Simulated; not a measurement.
C$_{2}$H$_{7}$BClN: several calculations on one system

Part 1: Relaxation

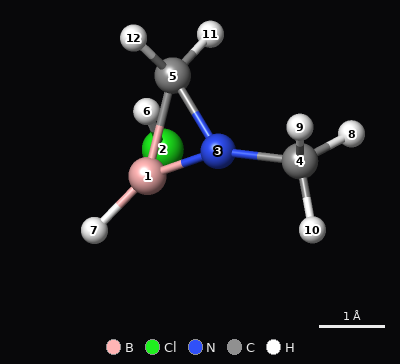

This is the input geometry for a relaxation of C₂H₇BClN (started from a transition state, displaced along its imaginary mode). The picture is a ball-and-stick view, seen from a free direction.

All numbers below come from RKS PBE0-D4/def2-TZVP.

The input:
```yaml
crystal:
  periodic: [false, false, false]
  atoms:
    - {symbol: B, position_ang: [0.116589, 0.063643, -1.196181]}
    - {symbol: Cl, position_ang: [2.613709, 0.729835, -0.959638]}
    - {symbol: N, position_ang: [-0.399536, -0.335288, -0.037207]}
    - {symbol: C, position_ang: [-0.797067, -1.256619, 0.960636]}
    - {symbol: C, position_ang: [-0.155301, 1.089583, 0.004923]}
    - {symbol: H, position_ang: [1.467104, 1.151096, -0.755840]}
    - {symbol: H, position_ang: [0.311844, -0.136672, -2.357123]}
    - {symbol: H, position_ang: [-0.096886, -1.230058, 1.804215]}
    - {symbol: H, position_ang: [-1.794481, -1.001483, 1.323815]}
    - {symbol: H, position_ang: [-0.806199, -2.257453, 0.535660]}
    - {symbol: H, position_ang: [0.538132, 1.418101, 0.792056]}
    - {symbol: H, position_ang: [-0.998008, 1.765316, -0.115315]}
basis:
  gaussian: {orbitals: def2-TZVP}
hamiltonian: {xc: pbe0, dispersion: d4}
relax: {f_tol: 0.005, max_steps: 200}
```

Launched with:
```bash
dft run in.yaml --threads 8 --pin off --events-out ev --progress --plain --max-ram 19148MiB
```

Q: Where does the relaxation end?

A: The atom that moves furthest after the best rigid fit is Cl2 (2.09 Å). Largest moves by element: Cl 2.09 Å, H 0.84 Å, C 0.57 Å, B 0.54 Å, N 0.30 Å. Some distances before and after: B1–Cl2 2.595 → 3.625 Å, Cl2–H6 1.238 → 1.297 Å, B1–C5 1.603 → 1.581 Å, N3–C5 1.446 → 1.463 Å. Bond angles that change, for instance: B1–C5–H11 128.4° → 122.0°, B1–C5–H12 116.5° → 122.0°, C5–B1–H7 149.7° → 154.3°. After 23 accepted moves (24 points after the start) the energy has fallen by 58.3 kJ/mol. Largest force component: 3.6 eV/Å at the start, 0.0033 eV/Å at the end. The line search rejected the trial step at point 14 of the run, counted from 0.

The structure at the end:

```xyz
12

B     0.3735   -0.3421   -0.9595
Cl    2.3156    2.5761   -1.8838
N    -0.3595   -0.5861    0.1287
C    -1.2102   -1.3072    1.0122
C     0.2576    0.7386    0.1886
H     1.5586    1.7107   -1.2838
H     0.7562   -0.7551   -1.9991
H    -0.7236   -1.4551    1.9814
H    -2.1433   -0.7608    1.1814
H    -1.4447   -2.2820    0.5822
H     1.0407    0.8726    0.9374
H    -0.4208    1.5905    0.1144
```

After the run, drawn alike:

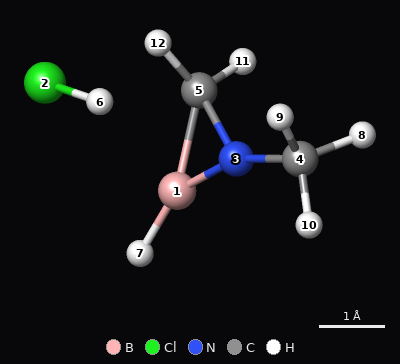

Part 2: Relaxation

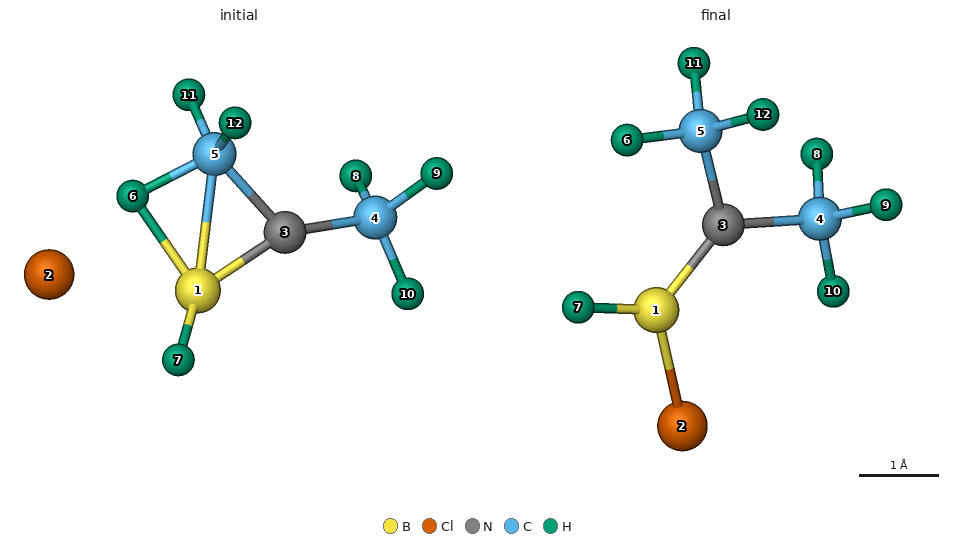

The structure of C$_{2}$H$_{7}$BClN (started from a transition state, displaced along its imaginary mode) before (left) and after (right) a relaxation, at one scale.

Style: ball-and-stick. Shown at a tilt.

These are results of RKS PBE0-D4/def2-TZVP, not measurements. Set-up: force threshold 0.005 eV/Å; at most 200 steps.

Summarise the run.

The largest move after the best rigid fit is that of Cl2, 2.79 Å. By element the largest moves are Cl 2.79 Å, H 1.29 Å, B 0.51 Å, N 0.51 Å, C 0.41 Å. Some distances before and after: Cl2–H6 1.894 → 4.309 Å, B1–H6 1.467 → 2.538 Å, B1–C5 1.766 → 2.464 Å, B1–Cl2 2.212 → 1.772 Å. New bonds form, among them: B1–Cl2 (2.21 → 1.77 Å). Bonds break, among them: B1–H6 (1.47 → 2.54 Å). Bond angles that change, for instance: B1–N3–C5 77.2° → 121.0°, B1–N3–C4 149.6° → 125.6°, H6–C5–H11 89.3° → 108.7°. Among other motions, torsion angles change about B1–N3 by about 105°. After 21 accepted moves (22 points after the start) the energy has fallen by 297.9 kJ/mol. The largest force component goes from 1.1 to 0.0015 eV/Å. The line search rejected the trial step at point 16 of the run, counted from 0. The run took 34 s on 8 threads of Arm Neoverse V2, on a shared host.

Part 3: Reaction

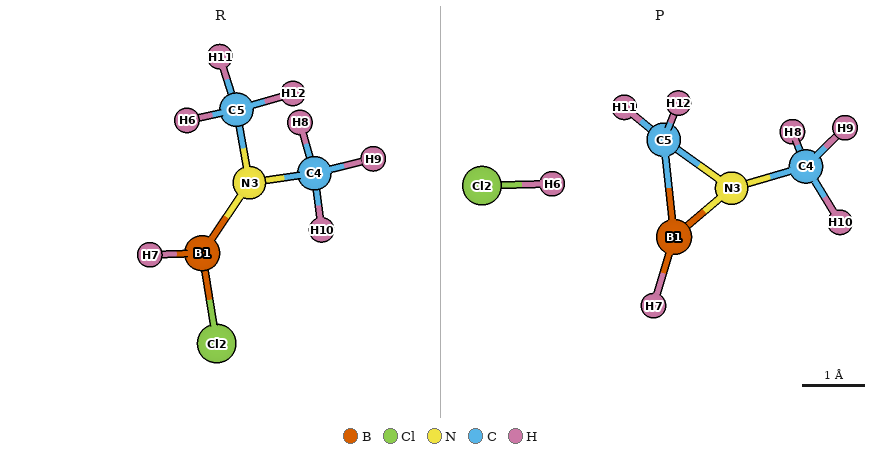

Reactant (R) and product (P) of one elementary step of C₂H₇BClN. A ball-and-stick model, seen at a tilt.

Stationary points at PBE0-D4/def2-TZVP, single-point energies with CCSD(T)/CBS (def2-TZVPP where no basis is named). The energies are electronic, without zero-point or thermal terms, and both ends are the minima reached downhill from the saddle, with any fragments still in contact. CCSD(T)/CBS stands for a frozen-core estimate: MP2 correlation extrapolated from def2-TZVPP and def2-QZVPP, CCSD(T) minus MP2 from the smaller set.

R:
```xyz
12

B     0.8824   -0.2940   -1.2345
Cl    1.3358   -1.9495   -1.6740
N     0.0921   -0.0191   -0.1308
C    -0.4512   -1.0002    0.7793
C    -0.2652    1.3400    0.2099
H     0.1720    2.0318   -0.5083
H     1.2825    0.5905   -1.9259
H    -0.0910   -0.8192    1.7979
H    -1.5451   -0.9435    0.7953
H    -0.1560   -2.0018    0.4753
H     0.0971    1.5969    1.2116
H    -1.3535    1.4680    0.2043
```

P:
```xyz
12

B     0.3767   -0.3447   -0.9573
Cl    2.2858    2.5882   -1.9036
N    -0.3529   -0.5891    0.1330
C    -1.1950   -1.3133    1.0222
C     0.2495    0.7427    0.1832
H     1.5388    1.7187   -1.2970
H     0.7633   -0.7609   -1.9942
H    -0.7063   -1.4490    1.9921
H    -2.1340   -0.7761    1.1882
H    -1.4190   -2.2937    0.5993
H     1.0315    0.8907    0.9305
H    -0.4383    1.5865    0.1034
```

Predict the saddle point between them and the barrier.

Counted by bonded pieces, R holds C₂H₇BClN and P holds C₂H₆BN + HCl. From R over the saddle to P, bonds form: B1–C5 (2.46 → 1.68 → 1.58 Å), Cl2–H6 (4.31 → 1.57 → 1.30 Å). Bonds break: B1–Cl2 (1.77 → 2.40 → 3.63 Å), C5–H6 (1.09 → 1.48 → 2.19 Å). The saddle has one imaginary mode, 972i cm⁻¹. With CCSD(T)/CBS the barrier is 363.4 kJ/mol from R and 82.4 kJ/mol from P, and P lies 281.0 kJ/mol above R. By Pauling bond orders of the changing bonds the saddle lies closer to P, the higher end, as Hammond's postulate suggests.

Saddle geometry:

```xyz
12

B     0.2785    0.0145   -1.1962
Cl    2.5975    0.6109   -0.9893
N    -0.3643   -0.3169   -0.0593
C    -0.7785   -1.2352    0.9481
C    -0.1145    1.1070    0.0190
H     1.1765    1.1998   -0.6993
H     0.3054   -0.1176   -2.3666
H    -0.0867   -1.2257    1.7978
H    -1.7787   -0.9857    1.3135
H    -0.8014   -2.2408    0.5281
H     0.5281    1.4176    0.8482
H    -0.9620    1.7722   -0.1441
```

The saddle point in the same view, with dashed sticks for the bonds that form or break:

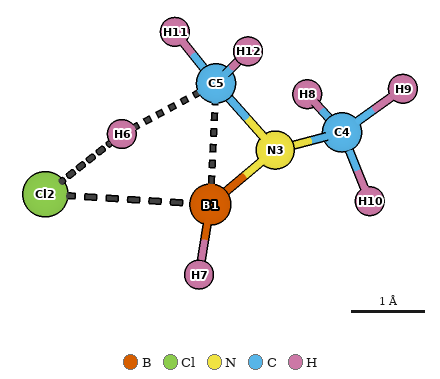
